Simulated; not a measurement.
# MoWSe₄: geometry relaxation (part 1 of 3)

The run: geometry relaxation of MoWSe₄ (P-6m2, 6 atoms in the cell). Method and program: DFT PBE, scalar-relativistic, plane waves, PAW, no spin polarisation.

The structure was made by a generator, so it may or may not be a known phase.

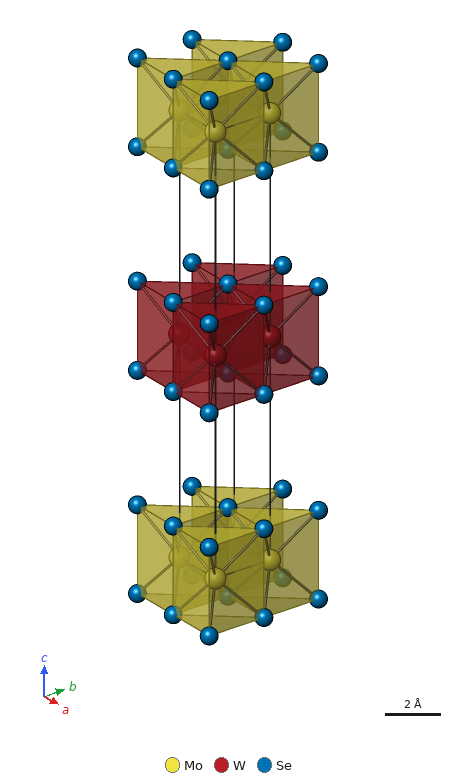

The input geometry (polyhedral view of the cell of the calculation, seen slightly off an axis; polyhedra are completed across the faces of the cell). An atom can appear more than once, as a periodic image.

**Input**
```yaml
crystal:
  lattice:
    - [3.320085185, 0.0, 0.0]
    - [-1.6600425925, 2.875278113, 0.0]
    - [0.0, 0.0, 16.813557]
  atoms:
    - { symbol: Mo, position: [0.0, 0.0, 0.0] }
    - { symbol: W, position: [0.0, 0.0, 0.5] }
    - { symbol: Se, position: [0.3333333333, 0.6666666667, 0.099265] }
    - { symbol: Se, position: [0.3333333333, 0.6666666667, 0.599829] }
    - { symbol: Se, position: [0.3333333333, 0.6666666667, 0.400171] }
    - { symbol: Se, position: [0.3333333333, 0.6666666667, 0.900735] }
basis:
  ecutwfc: 420
kpoints:
  mp_grid: { grid: [12, 12, 2] }
hamiltonian:
  xc: pbe
scf:
  occupations: { method: fixed }
output:
  forces: true
  stress: true
  eigenvalues: true
relax:
  adjacent_minimum: "off"
  f_tol: 0.001
  max_steps: 60
  cell: { stress_tol: 0.01 }
```

Command:
```bash
dft run input.yaml --threads 4 --pin off --max-ram 8192MiB --backend cpu --events-out ev --progress --plain --runs-dir out
```

**Log**
```
Engine: dft, x86_64-unknown-linux-gnu
Pseudopotentials: kind: paw
Pseudopotential: Mo, paw, valence charge 14, recommended cutoff 420 eV (normal), Mo.paw
Pseudopotential: W, paw, valence charge 14, recommended cutoff 420 eV (normal), W.paw
Pseudopotential: Se, paw, valence charge 16, recommended cutoff 420 eV (normal), Se.paw
Functional definition: PBE
  parameter kappa = 0.804
  parameter beta = 0.06672455060314922
  exchange = pbe_x(kappa = kappa, mu = beta*pi^2/3)
  correlation = pbe_c(beta = beta)
Crystal: 6 atoms, lattice volume = 160.505 Å³
Basis set: ecut = 420 eV, 3177 PW (Γ), exchange–correlation on 48×48×240 points (8 copies of the dense FFT grid, shifted against one another)
Bands: 56, of which v1, the nominal top of the filled ones, is band 46 counted from 1 (45 counted from 0)
Symmetry: 12 space group operations
Space group: P-6m2 (ITA 187), of the structure as read, at distance tolerance 5.4e-5 Å
k-points: 38 of 288 (time reversal used)
Non-local potential: Mo, projectors of the file, l = 0: 3, l = 1: 2, l = 2: 2, l = 3: 1
Non-local potential: W, projectors of the file, l = 0: 3, l = 1: 2, l = 2: 2, l = 3: 1
Non-local potential: Se, projectors of the file, l = 0: 2, l = 1: 2, l = 2: 3, l = 3: 1
PAW form: soft (Blöchl's): semilocal exchange-correlation on the pseudo side does not see the compensation charge
PAW one-centre angular grid: Mo, 590 points (default); XC on 64 Gauss nodes
PAW one-centre angular grid: W, 590 points (default); XC on 64 Gauss nodes
PAW one-centre angular grid: Se, 590 points (default); XC on 64 Gauss nodes
Initial density: superposition of atomic densities (neutral atoms: chi_scale 0, normalization atom), corrected by the library's trained network
Initial wavefunctions: pseudopotential atomic-orbital guess
Functional: x = pbe(κ = 0.804, μ = 0.2195149727645171), c = pbe(β = 0.06672455060314922)
SCF iter   1: F=—  HF=-37220.882067 eV  |F-HF|=—  |Δ(HF+E_count)|=         —  Δρ=4.17e-3  dr2=1.08e-2  ethr=1.77e-3  ⟨swp⟩=5.0  Hψ=6632  notcnv=0  defer=262
preconditioner: auto → Resta (q_TF=auto, 2.487 Å⁻¹)  ε∞=5.3  [insulator: Δε(μ)=1.376 eV  Ē_g=8.528 eV  n_scr=54 (ndim 8)  ℏωp=17.6 eV  f_vac=0.275  ε∞_Penn≈5.3]
SCF iter   2: F=—  HF=-37220.889468 eV  |F-HF|=—  |Δ(HF+E_count)|=   7.40e-3  Δρ=2.38e-3  dr2=3.10e-3  ethr=1.18e-5  ⟨swp⟩=2.4  Hψ=3453  notcnv=0  defer=304
SCF iter   3: F=—  HF=-37220.893273 eV  |F-HF|=—  |Δ(HF+E_count)|=   3.80e-3  Δρ=9.65e-4  dr2=1.84e-3  ethr=3.37e-6  ⟨swp⟩=2.0  Hψ=2768  notcnv=0  defer=304
SCF iter   4: F=—  HF=-37220.893686 eV  |F-HF|=—  |Δ(HF+E_count)|=   4.14e-4  Δρ=1.65e-4  dr2=1.53e-4  ethr=2.00e-6  ⟨swp⟩=2.0  Hψ=2630  notcnv=0  defer=304
SCF iter   5: F=—  HF=-37220.893692 eV  |F-HF|=—  |Δ(HF+E_count)|=   5.42e-6  Δρ=9.08e-5  dr2=5.71e-5  ethr=1.66e-7  ⟨swp⟩=2.0  Hψ=2562  notcnv=0  defer=114
SCF iter   6: F=—  HF=-37220.893555 eV  |F-HF|=—  |Δ(HF+E_count)|=   1.36e-4  Δρ=3.54e-5  dr2=1.79e-5  ethr=6.20e-8  ⟨swp⟩=2.0  Hψ=2601  notcnv=0  defer=79
SCF iter   7: F=—  HF=-37220.893548 eV  |F-HF|=—  |Δ(HF+E_count)|=   7.36e-6  Δρ=1.63e-5  dr2=3.01e-6  ethr=1.94e-8  ⟨swp⟩=2.0  Hψ=3343  notcnv=0  defer=85
SCF iter   8: F=—  HF=-37220.893546 eV  |F-HF|=—  |Δ(HF+E_count)|=   1.59e-6  Δρ=9.54e-6  dr2=4.44e-7  ethr=3.27e-9  ⟨swp⟩=2.1  Hψ=3347  notcnv=0  defer=88
SCF iter   9: F=-37220.893546 eV  HF=-37220.893546 eV  |F-HF|=4.18e-9  |Δ(HF+E_count)|=   1.88e-7  Δρ=3.64e-6  dr2=7.41e-8  ethr=1.09e-10  ⟨swp⟩=11.7  Hψ=11311  notcnv=0
SCF 1 converged in 9 iterations: F = -37220.893546 eV  dr2 = 7.41e-8
  greatest PAW one-centre occupation: 1.000 electrons in one spin orbital (limit 2), on the Se atom at site 4 (counted from 0), in its partial waves of l = 2
relax step   1: F+E_penalty+E_count = -37220.89354633 eV  Δ(F+E_penalty+E_count) = +0.000e0 eV  max|allowed force component| = 1.117e-4 eV/Å  Δτ_max = 0.0000 Å  P = -0.010 GPa  Ω = 160.505 Å³  (9 SCF iters, dr2 threshold 1.00e-7 eV, accepted)
Crystal: 6 atoms, lattice volume = 160.340 Å³
Initial density: handed on by an earlier stage of this run
Initial wavefunctions: those handed on with the density
iter 1 solved again at ethr=2.61e-8 eV; its pass at ethr=3.10e-3 eV (dr2=2.40e-5 eV) is discarded
SCF iter   1: F=—  HF=-37220.893740 eV  |F-HF|=—  |Δ(HF+E_count)|=         —  Δρ=1.22e-4  dr2=2.15e-5  ethr=2.61e-8  ⟨swp⟩=3.0  Hψ=8540  notcnv=0  defer=270
preconditioner: auto → Resta (q_TF=auto, 2.487 Å⁻¹)  ε∞=5.3  [insulator: Δε(μ)=1.219 eV  Ē_g=8.528 eV  n_scr=54 (ndim 8)  ℏωp=17.6 eV  f_vac=0.274  ε∞_Penn≈5.3]
SCF iter   2: F=—  HF=-37220.893703 eV  |F-HF|=—  |Δ(HF+E_count)|=   3.71e-5  Δρ=6.50e-5  dr2=6.72e-6  ethr=2.34e-8  ⟨swp⟩=2.0  Hψ=2413  notcnv=0  defer=69
SCF iter   3: F=—  HF=-37220.893606 eV  |F-HF|=—  |Δ(HF+E_count)|=   9.68e-5  Δρ=2.50e-5  dr2=2.43e-6  ethr=7.30e-9  ⟨swp⟩=2.7  Hψ=3534  notcnv=0  defer=69
SCF iter   4: F=—  HF=-37220.893606 eV  |F-HF|=—  |Δ(HF+E_count)|=   2.37e-7  Δρ=1.11e-5  dr2=4.88e-7  ethr=2.64e-9  ⟨swp⟩=2.0  Hψ=2508  notcnv=0  defer=69
SCF iter   5: F=—  HF=-37220.893606 eV  |F-HF|=—  |Δ(HF+E_count)|=   8.81e-9  Δρ=5.57e-6  dr2=1.43e-7  ethr=5.31e-10  ⟨swp⟩=2.0  Hψ=2478  notcnv=0  defer=69
SCF iter   6: F=—  HF=-37220.893606 eV  |F-HF|=—  |Δ(HF+E_count)|=   1.45e-8  Δρ=2.20e-6  dr2=3.14e-8  ethr=1.55e-10  ⟨swp⟩=2.0  Hψ=2586  notcnv=0  defer=69
SCF iter   7: F=—  HF=-37220.893606 eV  |F-HF|=—  |Δ(HF+E_count)|=   2.11e-9  Δρ=8.49e-7  dr2=3.44e-9  ethr=3.42e-11  ⟨swp⟩=2.0  Hψ=2885  notcnv=0  defer=69
SCF iter   8: F=-37220.893606 eV  HF=-37220.893606 eV  |F-HF|=1.31e-10  |Δ(HF+E_count)|=  4.37e-10  Δρ=4.03e-7  dr2=8.52e-10  ethr=3.37e-12  ⟨swp⟩=9.2  Hψ=9098  notcnv=0
SCF 2 converged in 8 iterations: F = -37220.893606 eV  dr2 = 8.52e-10
relax step   2: F+E_penalty+E_count = -37220.89360619 eV  Δ(F+E_penalty+E_count) = -5.986e-5 eV  max|allowed force component| = 1.149e-3 eV/Å  Δτ_max = 0.0018 Å  P = -0.012 GPa  Ω = 160.340 Å³  energy of the carried Pulay correction = +2.046e-5 eV  (8 SCF iters, dr2 threshold 3.10e-9 eV, accepted)
Crystal: 6 atoms, lattice volume = 152.353 Å³
Basis set: ecut = 420 eV, 3017 PW (Γ), exchange–correlation on 48×48×240 points (8 copies of the dense FFT grid, shifted against one another)
iter 1 solved again at ethr=5.32e-5 eV; its pass at ethr=3.10e-3 eV (dr2=4.89e-2 eV) is discarded
SCF iter   1: F=—  HF=-37220.905935 eV  |F-HF|=—  |Δ(HF+E_count)|=         —  Δρ=5.47e-3  dr2=4.86e-2  ethr=5.32e-5  ⟨swp⟩=1.9  Hψ=10088  notcnv=0  defer=302
preconditioner: auto → Resta (q_TF=auto, 2.508 Å⁻¹)  ε∞=5.4  [insulator: Δε(μ)=1.114 eV  Ē_g=8.586 eV  n_scr=54 (ndim 8)  ℏωp=18.1 eV  f_vac=0.235  ε∞_Penn≈5.4]
SCF iter   2: F=—  HF=-37220.896701 eV  |F-HF|=—  |Δ(HF+E_count)|=   9.23e-3  Δρ=2.99e-3  dr2=1.44e-2  ethr=5.29e-5  ⟨swp⟩=2.1  Hψ=2476  notcnv=0  defer=300
SCF iter   3: F=—  HF=-37220.894707 eV  |F-HF|=—  |Δ(HF+E_count)|=   1.99e-3  Δρ=9.19e-4  dr2=3.58e-3  ethr=1.56e-5  ⟨swp⟩=3.9  Hψ=3646  notcnv=0  defer=304
SCF iter   4: F=—  HF=-37220.894364 eV  |F-HF|=—  |Δ(HF+E_count)|=   3.43e-4  Δρ=4.26e-4  dr2=6.89e-4  ethr=3.89e-6  ⟨swp⟩=2.0  Hψ=2636  notcnv=0  defer=301
SCF iter   5: F=—  HF=-37220.894424 eV  |F-HF|=—  |Δ(HF+E_count)|=   5.98e-5  Δρ=1.81e-4  dr2=2.09e-4  ethr=7.49e-7  ⟨swp⟩=2.0  Hψ=3401  notcnv=0  defer=275
SCF iter   6: F=—  HF=-37220.894440 eV  |F-HF|=—  |Δ(HF+E_count)|=   1.61e-5  Δρ=1.66e-4  dr2=1.02e-4  ethr=2.27e-7  ⟨swp⟩=2.5  Hψ=3767  notcnv=0  defer=82
SCF iter   7: F=—  HF=-37220.894444 eV  |F-HF|=—  |Δ(HF+E_count)|=   4.17e-6  Δρ=3.91e-5  dr2=7.03e-6  ethr=1.11e-7  ⟨swp⟩=2.1  Hψ=2707  notcnv=0  defer=77
SCF iter   8: F=—  HF=-37220.894331 eV  |F-HF|=—  |Δ(HF+E_count)|=   1.13e-4  Δρ=2.16e-5  dr2=2.71e-6  ethr=7.65e-9  ⟨swp⟩=2.0  Hψ=3355  notcnv=0  defer=73
SCF iter   9: F=—  HF=-37220.894332 eV  |F-HF|=—  |Δ(HF+E_count)|=   7.75e-7  Δρ=8.34e-6  dr2=4.99e-7  ethr=2.94e-9  ⟨swp⟩=2.1  Hψ=2705  notcnv=0  defer=76
SCF iter  10: F=—  HF=-37220.894332 eV  |F-HF|=—  |Δ(HF+E_count)|=   5.60e-8  Δρ=3.19e-6  dr2=7.93e-8  ethr=5.43e-10  ⟨swp⟩=2.1  Hψ=3729  notcnv=0  defer=77
SCF iter  11: F=—  HF=-37220.894332 eV  |F-HF|=—  |Δ(HF+E_count)|=   1.61e-8  Δρ=2.04e-6  dr2=2.07e-8  ethr=8.62e-11  ⟨swp⟩=2.0  Hψ=3714  notcnv=0  defer=77
SCF iter  12: F=—  HF=-37220.894332 eV  |F-HF|=—  |Δ(HF+E_count)|=   7.06e-9  Δρ=1.34e-6  dr2=6.99e-9  ethr=2.25e-11  ⟨swp⟩=2.0  Hψ=3728  notcnv=0  defer=76
SCF iter  13: F=—  HF=-37220.894332 eV  |F-HF|=—  |Δ(HF+E_count)|=   8.10e-9  Δρ=1.01e-6  dr2=4.36e-9  ethr=7.59e-12  ⟨swp⟩=2.1  Hψ=2678  notcnv=0  defer=76
SCF iter  14: F=-37220.894332 eV  HF=-37220.894332 eV  |F-HF|=5.82e-11  |Δ(HF+E_count)|=   1.94e-9  Δρ=2.65e-7  dr2=2.31e-10  ethr=2.05e-12  ⟨swp⟩=10.1  Hψ=10839  notcnv=0
SCF 3 converged in 14 iterations: F = -37220.894332 eV  dr2 = 2.31e-10
relax step   3: F+E_penalty+E_count = -37220.89433216 eV  Δ(F+E_penalty+E_count) = -7.260e-4 eV  max|allowed force component| = 5.207e-2 eV/Å  Δτ_max = 0.0836 Å  P = +0.285 GPa  Ω = 152.353 Å³  energy of the carried Pulay correction = +1.025e-3 eV  (14 SCF iters, dr2 threshold 1.88e-9 eV, rejected (line search))
Crystal: 6 atoms, lattice volume = 157.553 Å³
Basis set: ecut = 420 eV, 3151 PW (Γ), exchange–correlation on 48×48×240 points (8 copies of the dense FFT grid, shifted against one another)
iter 1 solved again at ethr=2.50e-5 eV; its pass at ethr=3.10e-3 eV (dr2=2.30e-2 eV) is discarded
SCF iter   1: F=—  HF=-37220.899773 eV  |F-HF|=—  |Δ(HF+E_count)|=         —  Δρ=3.51e-3  dr2=2.25e-2  ethr=2.50e-5  ⟨swp⟩=2.0  Hψ=9753  notcnv=0  defer=304
preconditioner: auto → Resta (q_TF=auto, 2.494 Å⁻¹)  ε∞=5.3  [insulator: Δε(μ)=1.299 eV  Ē_g=8.516 eV  n_scr=54 (ndim 8)  ℏωp=17.7 eV  f_vac=0.264  ε∞_Penn≈5.3]
SCF iter   2: F=—  HF=-37220.895568 eV  |F-HF|=—  |Δ(HF+E_count)|=   4.21e-3  Δρ=1.89e-3  dr2=6.39e-3  ethr=2.44e-5  ⟨swp⟩=2.0  Hψ=2467  notcnv=0  defer=304
SCF iter   3: F=—  HF=-37220.894667 eV  |F-HF|=—  |Δ(HF+E_count)|=   9.01e-4  Δρ=6.17e-4  dr2=1.83e-3  ethr=6.95e-6  ⟨swp⟩=2.1  Hψ=2871  notcnv=0  defer=303
SCF iter   4: F=—  HF=-37220.894483 eV  |F-HF|=—  |Δ(HF+E_count)|=   1.84e-4  Δρ=2.78e-4  dr2=3.33e-4  ethr=1.99e-6  ⟨swp⟩=2.0  Hψ=2612  notcnv=0  defer=285
SCF iter   5: F=—  HF=-37220.894457 eV  |F-HF|=—  |Δ(HF+E_count)|=   2.60e-5  Δρ=8.73e-5  dr2=5.65e-5  ethr=3.62e-7  ⟨swp⟩=2.0  Hψ=3442  notcnv=0  defer=105
SCF iter   6: F=—  HF=-37220.894442 eV  |F-HF|=—  |Δ(HF+E_count)|=   1.50e-5  Δρ=8.85e-5  dr2=3.22e-5  ethr=6.14e-8  ⟨swp⟩=2.0  Hψ=3333  notcnv=0  defer=81
SCF iter   7: F=—  HF=-37220.894441 eV  |F-HF|=—  |Δ(HF+E_count)|=   9.44e-7  Δρ=4.92e-5  dr2=1.10e-5  ethr=3.50e-8  ⟨swp⟩=2.0  Hψ=2671  notcnv=0  defer=73
SCF iter   8: F=—  HF=-37220.894437 eV  |F-HF|=—  |Δ(HF+E_count)|=   3.89e-6  Δρ=1.22e-5  dr2=1.28e-6  ethr=1.19e-8  ⟨swp⟩=2.1  Hψ=2620  notcnv=0  defer=72
SCF iter   9: F=—  HF=-37220.894343 eV  |F-HF|=—  |Δ(HF+E_count)|=   9.39e-5  Δρ=5.08e-6  dr2=2.87e-7  ethr=1.39e-9  ⟨swp⟩=2.1  Hψ=2595  notcnv=0  defer=72
SCF iter  10: F=—  HF=-37220.894343 eV  |F-HF|=—  |Δ(HF+E_count)|=   7.13e-8  Δρ=2.26e-6  dr2=4.30e-8  ethr=3.12e-10  ⟨swp⟩=2.0  Hψ=3724  notcnv=0  defer=72
SCF iter  11: F=—  HF=-37220.894343 eV  |F-HF|=—  |Δ(HF+E_count)|=   1.34e-8  Δρ=1.51e-6  dr2=1.30e-8  ethr=4.68e-11  ⟨swp⟩=2.0  Hψ=3715  notcnv=0  defer=72
SCF iter  12: F=—  HF=-37220.894343 eV  |F-HF|=—  |Δ(HF+E_count)|=   8.05e-9  Δρ=8.72e-7  dr2=3.40e-9  ethr=1.42e-11  ⟨swp⟩=2.2  Hψ=3756  notcnv=0  defer=72
SCF iter  13: F=—  HF=-37220.894343 eV  |F-HF|=—  |Δ(HF+E_count)|=   1.46e-9  Δρ=5.43e-7  dr2=1.23e-9  ethr=3.69e-12  ⟨swp⟩=2.0  Hψ=2695  notcnv=0  defer=72
SCF iter  14: F=—  HF=-37220.894343 eV  |F-HF|=—  |Δ(HF+E_count)|=  4.95e-10  Δρ=1.91e-7  dr2=1.23e-10  ethr=1.34e-12  ⟨swp⟩=2.0  Hψ=2580  notcnv=0  defer=72
SCF iter  15: F=—  HF=-37220.894343 eV  |F-HF|=—  |Δ(HF+E_count)|=  1.02e-10  Δρ=5.04e-8  dr2=9.93e-12  ethr=1.00e-12  ⟨swp⟩=1.5  Hψ=2199  notcnv=0  defer=72
SCF iter  16: F=-37220.894343 eV  HF=-37220.894343 eV  |F-HF|=0.00e0  |Δ(HF+E_count)|=  1.46e-11  Δρ=9.08e-9  dr2=2.63e-13  ethr=1.00e-12  ⟨swp⟩=13.4  Hψ=10939  notcnv=0
SCF 4 converged in 16 iterations: F = -37220.894343 eV  dr2 = 2.63e-13
relax step   4: F+E_penalty+E_count = -37220.89434320 eV  Δ(F+E_penalty+E_count) = -7.370e-4 eV  max|allowed force component| = 2.773e-2 eV/Å  Δτ_max = 0.0317 Å  P = -0.120 GPa  Ω = 157.553 Å³  energy of the carried Pulay correction = +3.663e-4 eV  (16 SCF iters, accepted)
Crystal: 6 atoms, lattice volume = 153.733 Å³
Basis set: ecut = 420 eV, 3065 PW (Γ), exchange–correlation on 48×48×240 points (8 copies of the dense FFT grid, shifted against one another)
iter 1 solved again at ethr=1.24e-5 eV; its pass at ethr=3.10e-3 eV (dr2=1.14e-2 eV) is discarded
```

Run time: the PBE cell relaxation behind this (6 atoms in its input) took 1.8 min of wall time on 4 threads of Intel Xeon Platinum 8259CL (Skylake/Cascade Lake), with a peak memory of 0.76 GiB. The host was shared, and the program was a development build.
